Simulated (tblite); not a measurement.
# Geometry relaxation, with input and output: C6H12FNSi (part 1 of 4)

C6H12FNSi, SMILES CN1CCC(C[SiH3])=C1F, computed with GFN2-xTB geometry optimisation, gas phase (tblite 0.8.0).

It belongs to a series of runs on one base structure; here: H on C replaced by CH2SiH3.

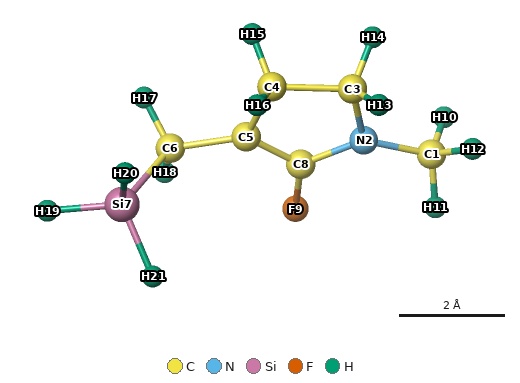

Fig. 1: The starting structure (ball-and-stick view, seen at a tilt; atoms are numbered from 1 in the order of the input). Bond lengths as drawn: C–C 1.33 to 1.54 Å, C–F 1.33 Å, C–H 1.08 to 1.11 Å, C–N 1.38 to 1.46 Å, C–Si 1.87 Å and H–Si 1.48 to 1.49 Å.

### Input file
```
{"job": {"kind": "relax", "xc": "GFN2-xTB", "basis": "xTB"}, "charge": 0, "multiplicity": 1}
C     -2.930000     0.790100     0.611900
N     -1.670400     0.236300     0.239600
C     -1.523700    -1.164800    -0.151100
C     -0.047100    -1.261800    -0.590300
C      0.472800     0.141400    -0.432300
C      1.852800     0.550300    -0.830100
Si     3.218000     0.048900     0.346200
C     -0.500500     0.929000     0.026600
F     -0.373100     2.240000     0.231000
H     -3.476300     1.136100    -0.274500
H     -2.818000     1.641400     1.290200
H     -3.565600     0.046300     1.122200
H     -1.760500    -1.838500     0.685800
H     -2.192600    -1.394100    -0.997400
H      0.031100    -1.614900    -1.612500
H      0.488900    -1.961500     0.085000
H      2.076800     0.148600    -1.819300
H      1.897500     1.636400    -0.935700
H      4.535500     0.490000    -0.169000
H      3.257000    -1.433300     0.494300
H      3.018700     0.651200     1.699900
```

The first line tells a small driver script what to run in tblite; the rest is the geometry in Å.

Command:
```bash
OMP_NUM_THREADS=1 python <driver script> task.json out
```

### The program's output
```
step      E/eV     max force
  0    -771.06619    1.360
  1    -771.13960    0.564
  2    -771.17257    0.495
  3    -771.19045    0.404
  4    -771.20172    0.329
  5    -771.20983    0.205
  6    -771.21519    0.222
  7    -771.22076    0.211
  8    -771.22528    0.217
  9    -771.22981    0.208
 10    -771.23463    0.201
 11    -771.24066    0.214
 12    -771.24858    0.270
 13    -771.25788    0.249
 14    -771.26648    0.242
 15    -771.27348    0.198
 16    -771.27793    0.136
 17    -771.28087    0.102
 18    -771.28314    0.103
 19    -771.28535    0.096
 20    -771.28813    0.157
 21    -771.29184    0.178
 22    -771.29608    0.153
 23    -771.29974    0.166
 24    -771.30227    0.112
 25    -771.30405    0.095
 26    -771.30551    0.072
 27    -771.30657    0.087
 28    -771.30732    0.070
 29    -771.30800    0.065
 30    -771.30880    0.060
 31    -771.30947    0.055
 32    -771.30989    0.036
 33    -771.31019    0.036
 34    -771.31048    0.032
 35    -771.31075    0.033
 36    -771.31097    0.031
 37    -771.31116    0.033
 38    -771.31133    0.026
 39    -771.31149    0.028
 40    -771.31159    0.021
 41    -771.31165    0.017
 42    -771.31170    0.016
 43    -771.31177    0.021
 44    -771.31186    0.028
 45    -771.31195    0.026
 46    -771.31204    0.021
 47    -771.31212    0.020
 48    -771.31222    0.025
 49    -771.31236    0.034
 50    -771.31251    0.031
 51    -771.31263    0.028
 52    -771.31272    0.022
 53    -771.31281    0.024
 54    -771.31290    0.030
 55    -771.31298    0.022
 56    -771.31303    0.015
 57    -771.31306    0.013
 58    -771.31309    0.014
 59    -771.31312    0.012
 60    -771.31315    0.017
 61    -771.31318    0.016
 62    -771.31321    0.010
```

### Trajectory as extended XYZ (Å, eV, eV/Å), 39 of the 63 frames kept, from step=0 to step=62
```
21
Properties=species:S:1:pos:R:3:forces:R:3 step=0 energy=-771.06619
C    -2.9300    0.7901    0.6119   -0.5470   0.0910   0.0620
N    -1.6704    0.2363    0.2396   -0.4110  -0.1070   0.6760
C    -1.5237   -1.1648   -0.1511    0.1610   0.6170  -0.2440
C    -0.0471   -1.2618   -0.5903    0.0480  -0.4190   0.7910
C     0.4728    0.1414   -0.4323    0.6100   0.1540  -0.3530
C     1.8528    0.5503   -0.8301   -0.3580   0.2550  -0.4110
Si    3.2180    0.0489    0.3462    0.7540  -0.4430   1.0410
C    -0.5005    0.9290    0.0266    0.2910  -0.9650  -0.4220
F    -0.3731    2.2400    0.2310   -0.4830   0.2180   0.2600
H    -3.4763    1.1361   -0.2745   -0.1650   0.0690  -0.0420
H    -2.8180    1.6414    1.2902    0.1830  -0.0860  -0.1020
H    -3.5656    0.0463    1.1222    0.3800   0.1140  -0.1670
H    -1.7605   -1.8385    0.6858   -0.0200   0.2270  -0.1250
H    -2.1926   -1.3941   -0.9974   -0.0280   0.0390   0.2340
H     0.0311   -1.6149   -1.6125    0.1800  -0.1020  -0.1430
H     0.4889   -1.9615    0.0850   -0.0600   0.2750  -0.4770
H     2.0768    0.1486   -1.8193   -0.0450  -0.1060  -0.1030
H     1.8975    1.6364   -0.9357   -0.1760   0.0420   0.0190
H     4.5355    0.4900   -0.1690   -0.2890  -0.0620   0.0400
H     3.2570   -1.4333    0.4943   -0.0380   0.3830  -0.0500
H     3.0187    0.6512    1.6999    0.0120  -0.1960  -0.4860
21
Properties=species:S:1:pos:R:3:forces:R:3 step=2 energy=-771.17257
C    -2.9456    0.7953    0.6120    0.0610   0.0920  -0.1170
N    -1.6769    0.2337    0.2627    0.1090   0.0410   0.3890
C    -1.5211   -1.1483   -0.1546   -0.0190   0.0310   0.0840
C    -0.0455   -1.2695   -0.5756    0.0110   0.1220  -0.2500
C     0.4909    0.1384   -0.4450   -0.3450   0.0880   0.0410
C     1.8509    0.5565   -0.8400    0.4210  -0.0570   0.0440
Si    3.2382    0.0366    0.3750   -0.0150   0.0020  -0.0610
C    -0.4985    0.9098    0.0168    0.1870  -0.1590  -0.1880
F    -0.3918    2.2378    0.2387   -0.3870  -0.2910   0.1020
H    -3.4834    1.1390   -0.2767   -0.1760   0.0760  -0.0880
H    -2.8117    1.6392    1.2870    0.0760   0.0580  -0.0190
H    -3.5546    0.0479    1.1180    0.0410  -0.0880   0.0170
H    -1.7610   -1.8288    0.6793   -0.0160   0.1810  -0.1170
H    -2.1937   -1.3921   -0.9900   -0.0330   0.1040   0.0760
H     0.0374   -1.6176   -1.6120    0.0990  -0.0580   0.1500
H     0.4901   -1.9564    0.0729    0.1600  -0.1280   0.0100
H     2.0756    0.1447   -1.8238    0.0500  -0.0580  -0.1050
H     1.8910    1.6397   -0.9353   -0.1150   0.1050  -0.0090
H     4.5261    0.4879   -0.1677   -0.0680  -0.0200   0.0120
H     3.2558   -1.4223    0.4930   -0.0070  -0.0310   0.0220
H     3.0188    0.6452    1.6854   -0.0350  -0.0090   0.0080
21
Properties=species:S:1:pos:R:3:forces:R:3 step=3 energy=-771.19045
C    -2.9495    0.7992    0.6094    0.1760   0.0270  -0.0890
N    -1.6761    0.2338    0.2786    0.2490  -0.0040   0.2190
C    -1.5209   -1.1424   -0.1535   -0.0120  -0.0570   0.0360
C    -0.0447   -1.2689   -0.5770    0.0010   0.0970  -0.1410
C     0.4901    0.1379   -0.4487    0.1620  -0.0730  -0.1250
C     1.8598    0.5573   -0.8421    0.1510  -0.0960   0.1230
Si    3.2444    0.0327    0.3832   -0.1790   0.0960  -0.3200
C    -0.4951    0.9018    0.0103   -0.2920   0.2660   0.0870
F    -0.4063    2.2301    0.2434   -0.2780  -0.2700   0.0600
H    -3.4895    1.1417   -0.2793   -0.1140   0.0520  -0.0740
H    -2.8080    1.6397    1.2855    0.0180   0.0990  -0.0120
H    -3.5502    0.0464    1.1171   -0.0090  -0.0550   0.0160
H    -1.7615   -1.8215    0.6745   -0.0280   0.0530   0.0010
H    -2.1947   -1.3892   -0.9860   -0.0430   0.1410   0.0220
H     0.0417   -1.6195   -1.6081    0.0680  -0.0820   0.0280
H     0.4941   -1.9577    0.0694    0.1170  -0.0880   0.0250
H     2.0762    0.1420   -1.8276    0.0830  -0.0160  -0.0520
H     1.8863    1.6432   -0.9354   -0.0520   0.0170  -0.0140
H     4.5216    0.4868   -0.1670    0.0370   0.0030  -0.0090
H     3.2553   -1.4192    0.4931    0.0010  -0.1720   0.0420
H     3.0181    0.6430    1.6807   -0.0550   0.0610   0.1780
21
Properties=species:S:1:pos:R:3:forces:R:3 step=5 energy=-771.20983
C    -2.9464    0.8029    0.6045    0.0710  -0.0300   0.0140
N    -1.6671    0.2314    0.3022    0.0310  -0.1030   0.0740
C    -1.5197   -1.1386   -0.1520    0.0520  -0.0640   0.0080
C    -0.0428   -1.2669   -0.5804    0.0530  -0.0400   0.0230
C     0.4936    0.1385   -0.4558   -0.0390   0.0660  -0.0060
C     1.8700    0.5554   -0.8417   -0.1670   0.0230  -0.0940
Si    3.2426    0.0326    0.3785   -0.0960   0.0120  -0.0530
C    -0.4991    0.9001    0.0056    0.0240  -0.0240  -0.0010
F    -0.4315    2.2166    0.2511   -0.1370   0.1320   0.0760
H    -3.4985    1.1456   -0.2841    0.0820  -0.0360   0.0220
H    -2.8043    1.6445    1.2829   -0.0290   0.0530  -0.0680
H    -3.5455    0.0445    1.1158    0.0300   0.0730  -0.0450
H    -1.7634   -1.8142    0.6717   -0.0250  -0.0840   0.0770
H    -2.1980   -1.3793   -0.9817   -0.0380   0.1670  -0.0180
H     0.0484   -1.6258   -1.6057    0.0230  -0.0790  -0.0640
H     0.5015   -1.9608    0.0657    0.0160   0.0350  -0.0220
H     2.0811    0.1398   -1.8321    0.0920   0.0420   0.0370
H     1.8805    1.6450   -0.9361    0.0230  -0.0810  -0.0170
H     4.5199    0.4861   -0.1671    0.0700   0.0110  -0.0210
H     3.2549   -1.4240    0.4951   -0.0010  -0.0760   0.0280
H     3.0150    0.6434    1.6839   -0.0340   0.0040   0.0510
21
Properties=species:S:1:pos:R:3:forces:R:3 step=7 energy=-771.22076
C    -2.9393    0.8037    0.6022   -0.0130  -0.0180   0.0420
N    -1.6584    0.2233    0.3225   -0.0350  -0.0340   0.0250
C    -1.5161   -1.1413   -0.1496    0.0080  -0.0390   0.0270
C    -0.0385   -1.2676   -0.5830   -0.0190  -0.0500   0.0160
C     0.4921    0.1420   -0.4613   -0.0740   0.0000  -0.0440
C     1.8668    0.5553   -0.8471   -0.1110   0.0210  -0.0650
Si    3.2353    0.0331    0.3723    0.0620  -0.0640   0.1550
C    -0.5015    0.8999    0.0038    0.0040  -0.0070   0.0570
F    -0.4572    2.2155    0.2610   -0.0280   0.1210   0.0250
H    -3.4976    1.1453   -0.2859    0.1940  -0.0820   0.0100
H    -2.8038    1.6512    1.2762   -0.0100   0.0080  -0.0760
H    -3.5411    0.0480    1.1123   -0.0040   0.0650  -0.0070
H    -1.7661   -1.8156    0.6744    0.0090  -0.1240  -0.0020
H    -2.2023   -1.3611   -0.9800    0.0130   0.1130   0.0050
H     0.0542   -1.6349   -1.6075   -0.0050  -0.0220  -0.0130
H     0.5080   -1.9608    0.0626    0.0130   0.0660  -0.0030
H     2.0906    0.1410   -1.8333    0.0430   0.0210  -0.0230
H     1.8783    1.6419   -0.9380    0.0330   0.0260  -0.0400
H     4.5228    0.4862   -0.1683   -0.0490  -0.0240   0.0150
H     3.2544   -1.4315    0.4982   -0.0130   0.0840   0.0000
H     3.0105    0.6436    1.6886   -0.0160  -0.0590  -0.1060
21
Properties=species:S:1:pos:R:3:forces:R:3 step=8 energy=-771.22528
C    -2.9358    0.8035    0.6020   -0.0160  -0.0160   0.0380
N    -1.6547    0.2187    0.3322   -0.0250   0.0050   0.0310
C    -1.5142   -1.1439   -0.1477   -0.0240  -0.0070   0.0380
C    -0.0370   -1.2689   -0.5842   -0.0590  -0.0150  -0.0030
C     0.4895    0.1435   -0.4647   -0.0700  -0.0080  -0.0640
C     1.8627    0.5555   -0.8508    0.0040   0.0030   0.0020
Si    3.2328    0.0322    0.3722    0.0680  -0.0540   0.1220
C    -0.5029    0.9004    0.0048   -0.0200   0.0150   0.0800
F    -0.4697    2.2177    0.2661    0.0180   0.0350  -0.0100
H    -3.4924    1.1431   -0.2865    0.1970  -0.0820  -0.0400
H    -2.8040    1.6546    1.2713    0.0080   0.0070  -0.0520
H    -3.5393    0.0511    1.1106   -0.0450   0.0270   0.0360
H    -1.7672   -1.8195    0.6758    0.0230  -0.1210  -0.0550
H    -2.2040   -1.3498   -0.9793    0.0320   0.0680   0.0170
H     0.0567   -1.6398   -1.6087   -0.0200   0.0040   0.0200
H     0.5114   -1.9593    0.0614    0.0240   0.0600   0.0190
H     2.0962    0.1422   -1.8343    0.0080   0.0060  -0.0450
H     1.8782    1.6410   -0.9399    0.0240   0.0640  -0.0450
H     4.5231    0.4856   -0.1685   -0.0940  -0.0380   0.0300
H     3.2539   -1.4334    0.4997   -0.0160   0.1050  -0.0060
H     3.0080    0.6425    1.6888   -0.0170  -0.0590  -0.1120
21
Properties=species:S:1:pos:R:3:forces:R:3 step=10 energy=-771.23463
C    -2.9291    0.8016    0.6042   -0.0080  -0.0130   0.0160
N    -1.6484    0.2098    0.3535    0.0330   0.0210   0.1080
C    -1.5124   -1.1490   -0.1419   -0.0440   0.0560   0.0290
C    -0.0377   -1.2715   -0.5865   -0.0500   0.0790  -0.0120
C     0.4805    0.1474   -0.4755    0.0090   0.0270  -0.0690
C     1.8562    0.5560   -0.8570    0.1470   0.0000   0.0680
Si    3.2297    0.0285    0.3757   -0.0400   0.0240  -0.0840
C    -0.5066    0.9020    0.0117   -0.0080  -0.0020   0.0550
F    -0.4918    2.2231    0.2748    0.0870  -0.1240  -0.0550
H    -3.4701    1.1339   -0.2918    0.1170  -0.0590  -0.1520
H    -2.8038    1.6623    1.2593    0.0330   0.0230   0.0160
H    -3.5399    0.0584    1.1106   -0.1040  -0.0280   0.1000
H    -1.7678   -1.8350    0.6747    0.0280  -0.0750  -0.1320
H    -2.2055   -1.3242   -0.9770    0.0280  -0.0300   0.0190
H     0.0597   -1.6489   -1.6098   -0.0580   0.0320   0.0640
H     0.5195   -1.9526    0.0606    0.0220   0.0540   0.0410
H     2.1070    0.1451   -1.8384   -0.0610  -0.0050  -0.0140
H     1.8797    1.6423   -0.9464    0.0070   0.0390  -0.0270
H     4.5185    0.4823   -0.1672   -0.0870  -0.0340   0.0290
H     3.2520   -1.4322    0.5024   -0.0180   0.0190  -0.0030
H     3.0016    0.6375    1.6842   -0.0340  -0.0050   0.0040
21
Properties=species:S:1:pos:R:3:forces:R:3 step=11 energy=-771.24066
C    -2.9256    0.7998    0.6065   -0.0110  -0.0070  -0.0020
N    -1.6443    0.2046    0.3697    0.0630  -0.0050   0.1660
C    -1.5124   -1.1507   -0.1373   -0.0170   0.0670   0.0050
C    -0.0396   -1.2714   -0.5875    0.0030   0.1120   0.0030
C     0.4747    0.1509   -0.4843    0.0620   0.0450  -0.0370
C     1.8549    0.5568   -0.8597    0.1210   0.0170   0.0410
Si    3.2273    0.0263    0.3770   -0.1160   0.0630  -0.1690
C    -0.5085    0.9023    0.0178    0.0250  -0.0380   0.0110
F    -0.5027    2.2245    0.2787    0.1160  -0.1540  -0.0580
H    -3.4512    1.1256   -0.2993    0.0590  -0.0520  -0.1720
H    -2.8028    1.6677    1.2517    0.0290   0.0210   0.0410
H    -3.5433    0.0628    1.1133   -0.1020  -0.0180   0.0950
H    -1.7673   -1.8480    0.6702    0.0180  -0.0390  -0.1440
H    -2.2054   -1.3085   -0.9751    0.0080  -0.0690   0.0090
H     0.0597   -1.6537   -1.6090   -0.0790   0.0370   0.0670
H     0.5250   -1.9461    0.0611    0.0010   0.0650   0.0380
H     2.1121    0.1470   -1.8413   -0.0860  -0.0060   0.0200
H     1.8811    1.6442   -0.9515    0.0050  -0.0010  -0.0070
H     4.5128    0.4791   -0.1653   -0.0330  -0.0140   0.0080
H     3.2501   -1.4300    0.5040   -0.0200  -0.0600   0.0000
H     2.9966    0.6337    1.6805   -0.0460   0.0340   0.0850
21
Properties=species:S:1:pos:R:3:forces:R:3 step=13 energy=-771.25788
C    -2.9171    0.7942    0.6131    0.0110   0.0100  -0.0570
N    -1.6294    0.1879    0.4278    0.0750  -0.0830   0.2230
C    -1.5122   -1.1517   -0.1247    0.0830   0.0330  -0.0540
C    -0.0438   -1.2647   -0.5892    0.1220   0.0840   0.0390
C     0.4620    0.1635   -0.5109    0.0980   0.0280   0.1050
C     1.8547    0.5613   -0.8676   -0.1040   0.0670  -0.1020
Si    3.2133    0.0231    0.3734   -0.1800   0.0630  -0.1090
C    -0.5112    0.8991    0.0358    0.0750  -0.1110  -0.0740
F    -0.5242    2.2212    0.2863    0.1640  -0.0750  -0.0210
H    -3.3911    1.0969   -0.3308   -0.0400  -0.0770  -0.0450
H    -2.7989    1.6835    1.2317   -0.0230  -0.0300   0.0240
H    -3.5591    0.0766    1.1263   -0.0090   0.0930  -0.0220
H    -1.7647   -1.8885    0.6476   -0.0100   0.0580  -0.1180
H    -2.2047   -1.2679   -0.9692   -0.0200  -0.0850  -0.0060
H     0.0535   -1.6648   -1.6025   -0.0970   0.0340   0.0260
H     0.5396   -1.9213    0.0650   -0.0530   0.0860   0.0270
H     2.1208    0.1520   -1.8481   -0.1070  -0.0180   0.0380
H     1.8864    1.6495   -0.9664    0.0080  -0.0380   0.0320
H     4.4951    0.4694   -0.1602    0.1050   0.0440  -0.0540
H     3.2431   -1.4275    0.5081   -0.0370  -0.1600  -0.0090
H     2.9790    0.6249    1.6745   -0.0620   0.0780   0.1550
21
Properties=species:S:1:pos:R:3:forces:R:3 step=15 energy=-771.27348
C    -2.9120    0.7904    0.6149    0.0770  -0.0080  -0.0370
N    -1.6171    0.1749    0.4737    0.0280  -0.0700   0.0920
C    -1.5087   -1.1495   -0.1197    0.0890  -0.0120  -0.0440
C    -0.0419   -1.2542   -0.5881    0.0620  -0.0550   0.0200
C     0.4599    0.1715   -0.5207    0.0240  -0.0510   0.1220
C     1.8508    0.5682   -0.8761   -0.1580   0.0400  -0.1080
Si    3.1954    0.0247    0.3663    0.0090  -0.0290   0.1190
C    -0.5093    0.8921    0.0462    0.0030  -0.0260  -0.0050
F    -0.5170    2.2134    0.2859    0.1120   0.0620   0.0510
H    -3.3515    1.0714   -0.3550   -0.0580  -0.0790   0.0890
H    -2.7979    1.6900    1.2218   -0.0530  -0.0420  -0.0480
H    -3.5731    0.0906    1.1355    0.0760   0.1310  -0.1270
H    -1.7620   -1.9128    0.6226   -0.0140   0.0570  -0.0120
H    -2.2031   -1.2523   -0.9660    0.0060   0.0180  -0.0090
H     0.0405   -1.6662   -1.5952   -0.0180   0.0110  -0.0400
H     0.5444   -1.8990    0.0719   -0.0120   0.0180   0.0410
H     2.1156    0.1536   -1.8510   -0.0760  -0.0350  -0.0610
H     1.8914    1.6534   -0.9744   -0.0160   0.0430   0.0130
H     4.4872    0.4651   -0.1591    0.0340   0.0330  -0.0350
H     3.2355   -1.4321    0.5089   -0.0630  -0.0310  -0.0350
H     2.9642    0.6235    1.6779   -0.0530   0.0260   0.0150
21
Properties=species:S:1:pos:R:3:forces:R:3 step=16 energy=-771.27793
C    -2.9094    0.7896    0.6138    0.0790  -0.0120  -0.0140
N    -1.6139    0.1713    0.4839    0.0250  -0.0230   0.0190
C    -1.5058   -1.1488   -0.1204    0.0310  -0.0200  -0.0170
C    -0.0395   -1.2524   -0.5874    0.0080  -0.0820   0.0030
C     0.4612    0.1715   -0.5181   -0.0170  -0.0530   0.0760
C     1.8470    0.5706   -0.8798   -0.0530   0.0060  -0.0410
Si    3.1911    0.0253    0.3661    0.0640  -0.0360   0.1150
C    -0.5086    0.8901    0.0475   -0.0100   0.0250   0.0440
F    -0.5098    2.2119    0.2859    0.0800   0.0610   0.0650
H    -3.3473    1.0650   -0.3576   -0.0370  -0.0620   0.0660
H    -2.7991    1.6895    1.2201   -0.0370  -0.0150  -0.0600
H    -3.5744    0.0961    1.1345    0.0530   0.0740  -0.1010
H    -1.7618   -1.9146    0.6167   -0.0070   0.0220   0.0230
H    -2.2025   -1.2517   -0.9659    0.0310   0.0580  -0.0070
H     0.0366   -1.6651   -1.5943    0.0230   0.0040  -0.0470
H     0.5442   -1.8945    0.0747    0.0190  -0.0270   0.0470
H     2.1111    0.1527   -1.8526   -0.0700  -0.0270  -0.0830
H     1.8919    1.6551   -0.9749   -0.0340   0.0600  -0.0060
H     4.4873    0.4655   -0.1601   -0.0340   0.0110  -0.0070
H     3.2325   -1.4348    0.5080   -0.0680   0.0300  -0.0400
H     2.9603    0.6249    1.6804   -0.0470   0.0040  -0.0350
21
Properties=species:S:1:pos:R:3:forces:R:3 step=18 energy=-771.28314
C    -2.9015    0.7878    0.6123    0.0110   0.0010  -0.0060
N    -1.6074    0.1652    0.4996    0.0160   0.0450  -0.0500
C    -1.5016   -1.1498   -0.1205   -0.0290   0.0010   0.0370
C    -0.0368   -1.2542   -0.5869   -0.0230  -0.0320   0.0030
C     0.4606    0.1704   -0.5138    0.0020  -0.0160  -0.0020
C     1.8411    0.5733   -0.8859    0.0870  -0.0270   0.0470
Si    3.1874    0.0246    0.3692    0.0180   0.0080  -0.0210
C    -0.5078    0.8894    0.0528    0.0440   0.0250   0.0650
F    -0.5004    2.2131    0.2906    0.0400  -0.0140   0.0690
H    -3.3401    1.0529   -0.3598    0.0030  -0.0270  -0.0160
H    -2.8018    1.6903    1.2133    0.0130   0.0370  -0.0450
H    -3.5746    0.1059    1.1294   -0.0070  -0.0490  -0.0090
H    -1.7619   -1.9188    0.6108   -0.0050  -0.0030   0.0300
H    -2.2002   -1.2436   -0.9659    0.0460   0.0720  -0.0050
H     0.0341   -1.6651   -1.5955    0.0640   0.0000  -0.0060
H     0.5464   -1.8901    0.0804    0.0290  -0.0680   0.0170
H     2.1035    0.1512   -1.8586   -0.0740   0.0070  -0.0370
H     1.8907    1.6593   -0.9771   -0.0560   0.0010  -0.0210
H     4.4845    0.4659   -0.1611   -0.0710  -0.0050   0.0200
H     3.2250   -1.4367    0.5053   -0.0640   0.0440  -0.0320
H     2.9519    0.6261    1.6816   -0.0430  -0.0010  -0.0370
```

The GFN2-xTB geometry optimisation behind this (21 atoms in its input) took 0.52 s (wall time) on one thread of Arm Neoverse V1, with a peak memory of 0.18 GiB. The host was shared with other jobs.
